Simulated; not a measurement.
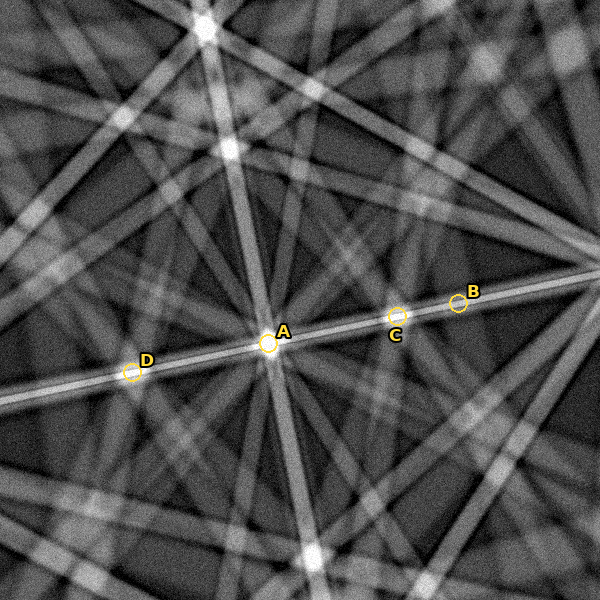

Simulated Kikuchi (electron backscatter) pattern at 20 kV: kinematic bands of width 2θ(Bragg) in gnomonic projection, seen from the camera side; the frame spans ±37° from its centre. Crystal: CmCl2, space group I4/mmm (No. 139), a = 3.422 Å, c = 12.426 Å. Structure: the geometry relaxed at fixed volume with the program, DFT PBEsol, scalar-relativistic, plane waves, PAW; the starting structure was generated, so it need not be a known form of this composition.

Pole A is [110] and pole B is [310].

### Index the poles C and D.

C is [210], 18.4° from A and 8.1° from B. D is [120], 18.4° from A and 45.0° from B.

### Which band joins A and B, and how wide is it?

It comes from the planes common to both zones. The strongest order is 0 0 2 with d = 6.213 Å, so the band is 2θ = 0.8° wide (λ = 0.0859 Å). Other orders of the same planes (0 0 6, 0 0 8) lie on the same centre line with other widths.

Cost: the PBEsol fixed-volume relaxation behind this (3 atoms in its input) took 39 s on 4 threads (processor not recorded). The command was `dft run input.yaml --threads 4 --pin off --max-ram 4096MiB --backend cpu --events-out ev --progress --plain --runs-dir out`. The program was a development build.
